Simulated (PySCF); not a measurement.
# C3H8BNO: core binding energies at several levels of theory, part 3 of 4

PySCF 2.14.0. Atoms count from 0. Earlier steps stand in the parts before.

## Step 6: Core-electron binding energies: HF, X2C

What the job is given:

```
{"job": {"kind": "xps", "xc": "HF"}, "charge": 0, "multiplicity": 1}
C      1.820980     1.308615     0.440671
C      0.658153     0.676346     0.233007
C      0.510291    -0.828314     0.125526
N     -0.746528    -0.985393    -0.630051
B     -1.628802     0.288398    -0.068946
O     -0.530275     1.253590     0.084212
H      2.750505     0.743774     0.513621
H      1.847420     2.392978     0.551904
H      1.364129    -1.329400    -0.350829
H      0.347930    -1.266498     1.122734
H     -1.205359    -1.881286    -0.472644
H     -0.586943    -0.880636    -1.633608
H     -2.445957     0.609701    -0.914695
H     -2.108433    -0.110247     0.989873
```

Method: delta-SCF UKS HF, pcX-2 on the ionised atom, pcseg-1 elsewhere, spin-free X2C.

What it wrote:

```text
ground state, core basis on atom 0 (C), 155 functions
  cycle   1  E = -272.21659130  |g| = 6.72e-01
  cycle   2  E = -272.31291206  |g| = 3.78e-01
  cycle   3  E = -272.34143459  |g| = 7.82e-02
  cycle   4  E = -272.34320839  |g| = 1.57e-02
  cycle   5  E = -272.34328496  |g| = 6.41e-03
  cycle   6  E = -272.34329679  |g| = 1.43e-03
  cycle   7  E = -272.34329839  |g| = 6.82e-04
  cycle   8  E = -272.34329864  |g| = 1.94e-04
  E(ground) = -272.34329864 Eh
hole in C 1s of atom 0
  cycle   1  E = -261.13876455  |g| = 1.49e+00
  cycle   2  E = -261.48260904  |g| = 8.30e-01
  cycle   3  E = -261.70677035  |g| = 1.24e-01
  cycle   4  E = -261.71375013  |g| = 4.69e-02
  cycle   5  E = -261.71498461  |g| = 2.01e-02
  cycle   6  E = -261.71575039  |g| = 1.17e-02
  cycle   7  E = -261.71605203  |g| = 6.65e-03
  cycle   8  E = -261.71621330  |g| = 3.92e-03
  cycle   9  E = -261.71628340  |g| = 1.45e-03
  cycle  10  E = -261.71629212  |g| = 7.35e-04
  cycle  11  E = -261.71629378  |g| = 4.04e-04
  E(ion) = -261.71629378 Eh   <S^2> = 0.8105   hole on atom = 1.000   binding energy = 289.176 eV
ground state, core basis on atom 1 (C), 155 functions
  cycle   1  E = -272.34994969  |g| = 3.37e-02
  cycle   2  E = -272.35009412  |g| = 9.28e-03
  cycle   3  E = -272.35011047  |g| = 4.44e-03
  cycle   4  E = -272.35011498  |g| = 4.09e-04
  E(ground) = -272.35011498 Eh
hole in C 1s of atom 1
  cycle   1  E = -261.04930587  |g| = 1.50e+00
  cycle   2  E = -261.30822157  |g| = 9.64e-01
  cycle   3  E = -261.60734082  |g| = 1.51e-01
  cycle   4  E = -261.61842517  |g| = 4.18e-02
  cycle   5  E = -261.62029137  |g| = 2.71e-02
  cycle   6  E = -261.62247604  |g| = 2.37e-02
  cycle   7  E = -261.62483724  |g| = 2.27e-02
  cycle   8  E = -261.62688106  |g| = 2.18e-02
  cycle   9  E = -261.63323151  |g| = 1.15e-02
  cycle  10  E = -261.63356578  |g| = 4.77e-03
  cycle  11  E = -261.63358688  |g| = 2.78e-03
  cycle  12  E = -261.63360468  |g| = 1.96e-03
  cycle  13  E = -261.63361300  |g| = 1.08e-03
  cycle  14  E = -261.63361711  |g| = 6.62e-04
  cycle  15  E = -261.63361909  |g| = 1.58e-04
  E(ion) = -261.63361909 Eh   <S^2> = 1.2217   hole on atom = 1.000   binding energy = 291.611 eV
ground state, core basis on atom 2 (C), 155 functions
  cycle   1  E = -272.34468906  |g| = 3.00e-02
  cycle   2  E = -272.34480108  |g| = 6.37e-03
  cycle   3  E = -272.34481060  |g| = 2.86e-03
  cycle   4  E = -272.34481259  |g| = 5.31e-04
  cycle   5  E = -272.34481272  |g| = 2.68e-04
  E(ground) = -272.34481272 Eh
hole in C 1s of atom 2
  cycle   1  E = -261.03601680  |g| = 1.50e+00
  cycle   2  E = -261.36854322  |g| = 8.03e-01
  cycle   3  E = -261.58039643  |g| = 1.27e-01
  cycle   4  E = -261.58723057  |g| = 3.32e-02
  cycle   5  E = -261.58796537  |g| = 1.73e-02
  cycle   6  E = -261.58846579  |g| = 1.03e-02
  cycle   7  E = -261.58873507  |g| = 4.80e-03
  cycle   8  E = -261.58879531  |g| = 2.61e-03
  cycle   9  E = -261.58881517  |g| = 1.99e-03
  cycle  10  E = -261.58882970  |g| = 1.91e-03
  cycle  11  E = -261.58884570  |g| = 1.89e-03
  cycle  12  E = -261.58885506  |g| = 1.89e-03
  cycle  13  E = -261.58884234  |g| = 1.88e-03
  cycle  14  E = -261.58874196  |g| = 1.80e-03
  cycle  15  E = -261.58821022  |g| = 3.67e-03
  cycle  16  E = -261.58837476  |g| = 3.05e-03
  cycle  17  E = -261.58874039  |g| = 2.81e-03
  cycle  18  E = -261.58887016  |g| = 3.18e-03
  cycle  19  E = -261.58865888  |g| = 3.39e-03
  cycle  20  E = -261.58866913  |g| = 3.52e-03
  cycle  21  E = -261.58864335  |g| = 3.56e-03
  cycle  22  E = -261.58877557  |g| = 3.96e-03
  cycle  23  E = -261.58877798  |g| = 4.01e-03
  cycle  24  E = -261.58877890  |g| = 3.96e-03
  cycle  25  E = -261.58861829  |g| = 3.87e-03
  cycle  26  E = -261.58814405  |g| = 5.76e-03
  cycle  27  E = -261.58828755  |g| = 5.26e-03
  cycle  28  E = -261.58806263  |g| = 5.47e-03
  cycle  29  E = -261.58869065  |g| = 2.27e-03
  cycle  30  E = -261.58870275  |g| = 2.74e-03
  cycle  31  E = -261.58880977  |g| = 2.95e-03
  cycle  32  E = -261.58860316  |g| = 2.74e-03
  cycle  33  E = -261.58851048  |g| = 2.82e-03
  cycle  34  E = -261.58849733  |g| = 2.69e-03
  cycle  35  E = -261.58860871  |g| = 2.47e-03
  cycle  36  E = -261.58838434  |g| = 2.80e-03
  cycle  37  E = -261.58811282  |g| = 4.09e-03
  cycle  38  E = -261.58819127  |g| = 3.67e-03
  cycle  39  E = -261.58821537  |g| = 3.40e-03
  cycle  40  E = -261.58802456  |g| = 4.25e-03
  cycle  41  E = -261.58816692  |g| = 3.31e-03
  cycle  42  E = -261.58827590  |g| = 2.72e-03
  cycle  43  E = -261.58809871  |g| = 3.63e-03
  cycle  44  E = -261.58768924  |g| = 6.09e-03
  cycle  45  E = -261.58649990  |g| = 1.18e-02
  cycle  46  E = -261.58756830  |g| = 6.20e-03
  cycle  47  E = -261.58861725  |g| = 2.40e-03
  cycle  48  E = -261.58798685  |g| = 4.24e-03
  cycle  49  E = -261.58631210  |g| = 1.30e-02
  cycle  50  E = -261.58694006  |g| = 9.76e-03
hole again with damping 0.5
  cycle   1  E = -261.03601680  |g| = 1.50e+00
  cycle   2  E = -261.36854322  |g| = 8.03e-01
  cycle   3  E = -261.58109586  |g| = 1.25e-01
  cycle   4  E = -261.58628627  |g| = 4.67e-02
  cycle   5  E = -261.58714194  |g| = 2.98e-02
  cycle   6  E = -261.58794956  |g| = 1.74e-02
  cycle   7  E = -261.58840426  |g| = 1.13e-02
  cycle   8  E = -261.58873855  |g| = 4.44e-03
  cycle   9  E = -261.58880156  |g| = 2.36e-03
  cycle  10  E = -261.58881860  |g| = 1.99e-03
  cycle  11  E = -261.58883311  |g| = 1.90e-03
  cycle  12  E = -261.58884952  |g| = 1.89e-03
  cycle  13  E = -261.58885572  |g| = 1.89e-03
  cycle  14  E = -261.58883567  |g| = 1.88e-03
  cycle  15  E = -261.58870373  |g| = 1.77e-03
  cycle  16  E = -261.58831623  |g| = 2.63e-03
  cycle  17  E = -261.58835153  |g| = 3.40e-03
  cycle  18  E = -261.58894855  |g| = 3.76e-03
  cycle  19  E = -261.58911354  |g| = 4.51e-03
  cycle  20  E = -261.58907954  |g| = 3.09e-03
  cycle  21  E = -261.58907219  |g| = 2.99e-03
  cycle  22  E = -261.58901576  |g| = 2.73e-03
  cycle  23  E = -261.58934007  |g| = 3.15e-03
  cycle  24  E = -261.58933082  |g| = 1.09e-03
  cycle  25  E = -261.58930179  |g| = 1.73e-03
  cycle  26  E = -261.58936610  |g| = 1.08e-03
  cycle  27  E = -261.58936500  |g| = 4.01e-04
  E(ion) = -261.58936500 Eh   <S^2> = 0.8753   hole on atom = 1.000   binding energy = 292.671 eV
ground state, core basis on atom 3 (N), 155 functions
  cycle   1  E = -272.35544634  |g| = 3.07e-02
  cycle   2  E = -272.35553420  |g| = 5.42e-03
  cycle   3  E = -272.35553998  |g| = 2.68e-03
  cycle   4  E = -272.35554149  |g| = 3.33e-04
  E(ground) = -272.35554149 Eh
hole in N 1s of atom 3
  cycle   1  E = -256.69470792  |g| = 1.85e+00
  cycle   2  E = -257.10220368  |g| = 1.02e+00
  cycle   3  E = -257.37757912  |g| = 1.17e-01
  cycle   4  E = -257.38258697  |g| = 2.46e-02
  cycle   5  E = -257.38313667  |g| = 1.47e-02
  cycle   6  E = -257.38342647  |g| = 7.34e-03
  cycle   7  E = -257.38351374  |g| = 2.49e-03
  cycle   8  E = -257.38352294  |g| = 9.55e-04
  cycle   9  E = -257.38352423  |g| = 4.25e-04
  E(ion) = -257.38352423 Eh   <S^2> = 0.7780   hole on atom = 1.000   binding energy = 407.409 eV
ground state, core basis on atom 4 (B), 155 functions
  cycle   1  E = -272.33865454  |g| = 3.21e-02
  cycle   2  E = -272.33881164  |g| = 1.05e-02
  cycle   3  E = -272.33883325  |g| = 3.49e-03
  cycle   4  E = -272.33883628  |g| = 4.93e-04
  E(ground) = -272.33883628 Eh
hole in B 1s of atom 4
  cycle   1  E = -264.75065007  |g| = 1.16e+00
  cycle   2  E = -265.06482804  |g| = 4.68e-01
  cycle   3  E = -265.15247917  |g| = 9.43e-02
  cycle   4  E = -265.15674982  |g| = 2.33e-02
  cycle   5  E = -265.15722427  |g| = 1.39e-02
  cycle   6  E = -265.15755024  |g| = 8.68e-03
  cycle   7  E = -265.15775636  |g| = 3.88e-03
  cycle   8  E = -265.15779703  |g| = 1.66e-03
  cycle   9  E = -265.15780177  |g| = 6.60e-04
  cycle  10  E = -265.15780266  |g| = 3.79e-04
  E(ion) = -265.15780266 Eh   <S^2> = 0.7851   hole on atom = 1.000   binding energy = 195.406 eV
ground state, core basis on atom 5 (O), 155 functions
  cycle   1  E = -272.37565345  |g| = 3.74e-02
  cycle   2  E = -272.37578706  |g| = 8.69e-03
  cycle   3  E = -272.37579881  |g| = 5.07e-03
  cycle   4  E = -272.37580377  |g| = 5.33e-04
  cycle   5  E = -272.37580391  |g| = 2.11e-04
  E(ground) = -272.37580391 Eh
hole in O 1s of atom 5
  cycle   1  E = -251.82501608  |g| = 2.21e+00
  cycle   2  E = -252.33995927  |g| = 1.18e+00
  cycle   3  E = -252.64535007  |g| = 1.13e-01
  cycle   4  E = -252.64957206  |g| = 2.82e-02
  cycle   5  E = -252.65002850  |g| = 1.33e-02
  cycle   6  E = -252.65023061  |g| = 5.91e-03
  cycle   7  E = -252.65027046  |g| = 2.19e-03
  cycle   8  E = -252.65028104  |g| = 1.53e-03
  cycle   9  E = -252.65028941  |g| = 1.47e-03
  cycle  10  E = -252.65029601  |g| = 1.47e-03
  cycle  11  E = -252.65029790  |g| = 1.47e-03
  cycle  12  E = -252.65026511  |g| = 1.45e-03
  cycle  13  E = -252.64999237  |g| = 1.91e-03
  cycle  14  E = -252.65001407  |g| = 1.83e-03
  cycle  15  E = -252.65035426  |g| = 2.55e-03
  cycle  16  E = -252.65034161  |g| = 2.37e-03
  cycle  17  E = -252.65032695  |g| = 2.39e-03
  cycle  18  E = -252.65029221  |g| = 2.27e-03
  cycle  19  E = -252.65022431  |g| = 2.97e-03
  cycle  20  E = -252.65024930  |g| = 3.20e-03
  cycle  21  E = -252.65025980  |g| = 3.16e-03
  cycle  22  E = -252.65047652  |g| = 3.84e-03
  cycle  23  E = -252.65029174  |g| = 2.09e-03
  cycle  24  E = -252.65001893  |g| = 4.28e-03
  cycle  25  E = -252.64934551  |g| = 6.14e-03
  cycle  26  E = -252.65042998  |g| = 4.22e-03
  cycle  27  E = -252.65061156  |g| = 8.53e-03
  cycle  28  E = -252.65059842  |g| = 7.07e-03
  cycle  29  E = -252.65064700  |g| = 2.05e-03
  cycle  30  E = -252.65066530  |g| = 1.02e-03
  cycle  31  E = -252.65066561  |g| = 1.03e-04
  E(ion) = -252.65066561 Eh   <S^2> = 0.8398   hole on atom = 1.000   binding energy = 536.748 eV
```

Wall time 54 s (1 thread of Arm Neoverse V1, shared host); peak memory 0.48 GiB.

The holes in one table. −ε is the ground-state orbital energy:

| hole | stands for | environment | ΔSCF (eV) | −ε (eV) | ⟨S²⟩ |
| --- | --- | --- | --- | --- | --- |
| C1s on C0 | C0 | β carbon of an enol-ether or enamine type C=C | 289.18 | 304.9 | 0.811 |
| C1s on C1 | C1 | alkene carbon bearing oxygen | 291.61 (doubtful) | 307.5 | 1.222 |
| C1s on C2 | C2 | allylic sp3 CH2 bonded to N | 292.67 (doubtful) | 307.7 | 0.875 |
| N1s on N3 | N3 | donor nitrogen of a Lewis adduct | 407.41 | 426.1 | 0.778 |
| B1s on B4 | B4 | boron bonded to N, O, 2 H, in a 5-membered ring | 195.41 | 206.5 | 0.785 |
| O1s on O5 | O5 | oxygen bonded to C, B, in a 5-membered ring | 536.75 | 559.2 | 0.840 |

Doubtful: the ion did not converge, its hole moved, or its ⟨S²⟩ is well above 0.75. Rows just under that mark are hardly safer.

## Step 7: Core holes by ΔSCF: SCAN, X2C

Settings changed since step 6:

```diff
@@ -1,2 +1,2 @@
-{"job": {"kind": "xps", "xc": "HF"}, "charge": 0, "multiplicity": 1}
+{"job": {"kind": "xps", "basis": "pcX-1"}, "charge": 0, "multiplicity": 1}
 C      1.820980     1.308615     0.440671
```

With the program's defaults for keys left out, this is: delta-SCF UKS SCAN, pcX-1 on the ionised atom, pcseg-1 elsewhere, spin-free X2C.

What it wrote:

```text
ground state, core basis on atom 0 (C), 134 functions
  cycle   1  E = -273.81369168  |g| = 6.64e-01
  cycle   2  E = -273.62864278  |g| = 1.18e+00
  cycle   3  E = -273.90395977  |g| = 2.54e-01
  cycle   4  E = -273.91708538  |g| = 9.16e-02
  cycle   5  E = -273.91883308  |g| = 4.17e-02
  cycle   6  E = -273.91931154  |g| = 7.51e-03
  cycle   7  E = -273.91932462  |g| = 1.84e-03
  cycle   8  E = -273.91932667  |g| = 6.59e-04
  cycle   9  E = -273.91932595  |g| = 1.42e-04
  E(ground) = -273.93362814 Eh
hole in C 1s of atom 0
  cycle   1  E = -262.71028024  |g| = 1.51e+00
  cycle   2  E = -261.78314048  |g| = 1.90e+00
  cycle   3  E = -263.12289866  |g| = 6.03e-01
  cycle   4  E = -263.19632773  |g| = 4.78e-01
  cycle   5  E = -263.28382789  |g| = 7.99e-02
  cycle   6  E = -263.28595754  |g| = 3.81e-02
  cycle   7  E = -263.28660884  |g| = 7.33e-03
  cycle   8  E = -263.28663589  |g| = 3.90e-03
  cycle   9  E = -263.28664733  |g| = 1.22e-03
  cycle  10  E = -263.28664873  |g| = 7.68e-04
  cycle  11  E = -263.28664903  |g| = 2.32e-04
  E(ion) = -263.30106604 Eh   <S^2> = 0.7741   hole on atom = 1.000   binding energy = 289.327 eV
ground state, core basis on atom 1 (C), 134 functions
  cycle   1  E = -273.91815413  |g| = 5.33e-02
  cycle   2  E = -273.91547638  |g| = 1.11e-01
  cycle   3  E = -273.91876368  |g| = 1.52e-02
  cycle   4  E = -273.91880746  |g| = 6.86e-03
  cycle   5  E = -273.91881390  |g| = 1.71e-03
  cycle   6  E = -273.91881722  |g| = 2.76e-04
  E(ground) = -273.93322935 Eh
hole in C 1s of atom 1
  cycle   1  E = -262.61987558  |g| = 1.51e+00
  cycle   2  E = -261.21837588  |g| = 2.24e+00
  cycle   3  E = -263.11168184  |g| = 3.90e-01
  cycle   4  E = -263.07513610  |g| = 4.49e-01
  cycle   5  E = -263.16518653  |g| = 2.18e-01
  cycle   6  E = -263.18859350  |g| = 4.03e-02
  cycle   7  E = -263.18964586  |g| = 1.88e-02
  cycle   8  E = -263.19015344  |g| = 1.10e-02
  cycle   9  E = -263.19054565  |g| = 8.60e-03
  cycle  10  E = -263.19084522  |g| = 4.64e-03
  cycle  11  E = -263.19089325  |g| = 2.87e-03
  cycle  12  E = -263.19090437  |g| = 1.06e-03
  cycle  13  E = -263.19090597  |g| = 4.45e-04
  E(ion) = -263.20424025 Eh   <S^2> = 0.8806   hole on atom = 1.000   binding energy = 291.951 eV
ground state, core basis on atom 2 (C), 134 functions
  cycle   1  E = -273.91804924  |g| = 4.58e-02
  cycle   2  E = -273.91734938  |g| = 6.80e-02
  cycle   3  E = -273.91843646  |g| = 1.56e-02
  cycle   4  E = -273.91849407  |g| = 6.22e-03
  cycle   5  E = -273.91850276  |g| = 2.08e-03
  cycle   6  E = -273.91850496  |g| = 3.15e-04
  E(ground) = -273.93247356 Eh
hole in C 1s of atom 2
  cycle   1  E = -262.60676400  |g| = 1.51e+00
  cycle   2  E = -260.08589038  |g| = 2.59e+00
  cycle   3  E = -262.85153168  |g| = 8.32e-01
  cycle   4  E = -263.10781502  |g| = 3.81e-01
  cycle   5  E = -263.15681923  |g| = 1.34e-01
  cycle   6  E = -263.15911827  |g| = 1.04e-01
  cycle   7  E = -263.16436618  |g| = 1.80e-02
  cycle   8  E = -263.16454167  |g| = 6.58e-03
  cycle   9  E = -263.16456780  |g| = 3.15e-03
  cycle  10  E = -263.16457460  |g| = 1.49e-03
  cycle  11  E = -263.16457967  |g| = 9.19e-04
  cycle  12  E = -263.16458244  |g| = 6.57e-04
  cycle  13  E = -263.16458466  |g| = 5.12e-04
  cycle  14  E = -263.16458661  |g| = 3.25e-04
  E(ion) = -263.17770104 Eh   <S^2> = 0.7717   hole on atom = 1.000   binding energy = 292.652 eV
ground state, core basis on atom 3 (N), 134 functions
  cycle   1  E = -273.91919925  |g| = 5.02e-02
  cycle   2  E = -273.91866431  |g| = 6.96e-02
  cycle   3  E = -273.91966905  |g| = 6.63e-03
  cycle   4  E = -273.91966884  |g| = 6.06e-03
  cycle   5  E = -273.91967884  |g| = 2.11e-03
  cycle   6  E = -273.91967938  |g| = 2.33e-04
  E(ground) = -273.93201128 Eh
hole in N 1s of atom 3
  cycle   1  E = -258.24525387  |g| = 1.86e+00
  cycle   2  E = -255.82440228  |g| = 2.61e+00
  cycle   3  E = -258.61360708  |g| = 7.91e-01
  cycle   4  E = -258.89066662  |g| = 3.13e-01
  cycle   5  E = -258.92373484  |g| = 1.56e-01
  cycle   6  E = -258.93199222  |g| = 5.60e-02
  cycle   7  E = -258.93337497  |g| = 1.05e-02
  cycle   8  E = -258.93338962  |g| = 9.32e-03
  cycle   9  E = -258.93343525  |g| = 2.34e-03
  cycle  10  E = -258.93343777  |g| = 9.34e-04
  cycle  11  E = -258.93343833  |g| = 3.48e-04
  E(ion) = -258.94468475 Eh   <S^2> = 0.7652   hole on atom = 1.000   binding energy = 407.826 eV
ground state, core basis on atom 4 (B), 134 functions
  cycle   1  E = -273.91780003  |g| = 3.77e-02
  cycle   2  E = -273.91747907  |g| = 4.98e-02
  cycle   3  E = -273.91801769  |g| = 8.29e-03
  cycle   4  E = -273.91802106  |g| = 7.10e-03
  cycle   5  E = -273.91803495  |g| = 9.35e-04
  cycle   6  E = -273.91803375  |g| = 3.18e-04
  E(ground) = -273.93349385 Eh
hole in B 1s of atom 4
  cycle   1  E = -266.33149243  |g| = 1.17e+00
  cycle   2  E = -264.30595818  |g| = 2.07e+00
  cycle   3  E = -266.55136431  |g| = 5.83e-01
  cycle   4  E = -266.70279648  |g| = 2.60e-01
  cycle   5  E = -266.72886121  |g| = 1.30e-01
  cycle   6  E = -266.73506434  |g| = 6.10e-02
  cycle   7  E = -266.73678130  |g| = 1.93e-02
  cycle   8  E = -266.73695886  |g| = 6.36e-03
  cycle   9  E = -266.73698289  |g| = 2.26e-03
  cycle  10  E = -266.73698545  |g| = 1.57e-03
  cycle  11  E = -266.73698748  |g| = 6.23e-04
  cycle  12  E = -266.73698764  |g| = 2.46e-04
  E(ion) = -266.75280614 Eh   <S^2> = 0.7702   hole on atom = 1.000   binding energy = 195.396 eV
ground state, core basis on atom 5 (O), 134 functions
  cycle   1  E = -273.92206770  |g| = 2.28e-02
  cycle   2  E = -273.92203547  |g| = 1.59e-02
  cycle   3  E = -273.92201953  |g| = 1.79e-02
  cycle   4  E = -273.92208697  |g| = 2.81e-03
  cycle   5  E = -273.92208752  |g| = 4.53e-04
  E(ground) = -273.93318788 Eh
hole in O 1s of atom 5
  cycle   1  E = -253.33451481  |g| = 2.23e+00
  cycle   2  E = -252.64230826  |g| = 2.29e+00
  cycle   3  E = -253.96254020  |g| = 6.37e-01
  cycle   4  E = -254.00746707  |g| = 5.16e-01
  cycle   5  E = -254.15555642  |g| = 7.44e-02
  cycle   6  E = -254.15758430  |g| = 2.74e-02
  cycle   7  E = -254.15795749  |g| = 6.78e-03
  cycle   8  E = -254.15798193  |g| = 3.42e-03
  cycle   9  E = -254.15799015  |g| = 1.63e-03
  cycle  10  E = -254.15799613  |g| = 1.19e-03
  cycle  11  E = -254.15800549  |g| = 1.02e-03
  cycle  12  E = -254.15801532  |g| = 7.20e-04
  cycle  13  E = -254.15802092  |g| = 3.33e-04
  E(ion) = -254.17180620 Eh   <S^2> = 0.7667   hole on atom = 1.000   binding energy = 537.735 eV
```

Wall time 49 s (1 thread of Arm Neoverse V1, shared host); peak memory 0.45 GiB.

The holes in one table. −ε is the ground-state orbital energy:

| hole | stands for | environment | ΔSCF (eV) | −ε (eV) | ⟨S²⟩ |
| --- | --- | --- | --- | --- | --- |
| C1s on C0 | C0 | β carbon of an enol-ether or enamine type C=C | 289.33 | 272.6 | 0.774 |
| C1s on C1 | C1 | alkene carbon bearing oxygen | 291.95 (doubtful) | 275.1 | 0.881 |
| C1s on C2 | C2 | allylic sp3 CH2 bonded to N | 292.65 | 275.4 | 0.772 |
| N1s on N3 | N3 | donor nitrogen of a Lewis adduct | 407.83 | 388.4 | 0.765 |
| B1s on B4 | B4 | boron bonded to N, O, 2 H, in a 5-membered ring | 195.40 | 179.5 | 0.770 |
| O1s on O5 | O5 | oxygen bonded to C, B, in a 5-membered ring | 537.73 | 516.2 | 0.767 |

Doubtful: the ion did not converge, its hole moved, or its ⟨S²⟩ is well above 0.75.

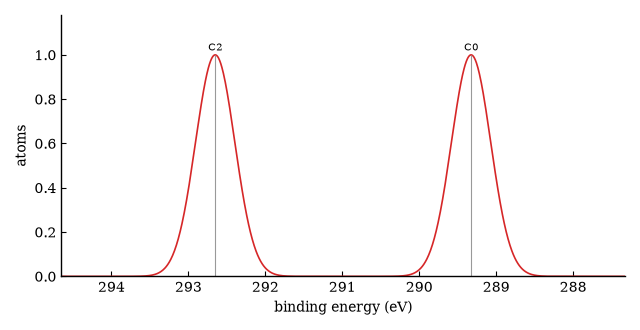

The C1s photoelectron lines, weighted by the number of atoms. Only 2 of the 3 C atoms are covered by sound results. Lines are broadened to a width of 0.60 eV (Gaussian).

(Continued in part 4 of 4.)
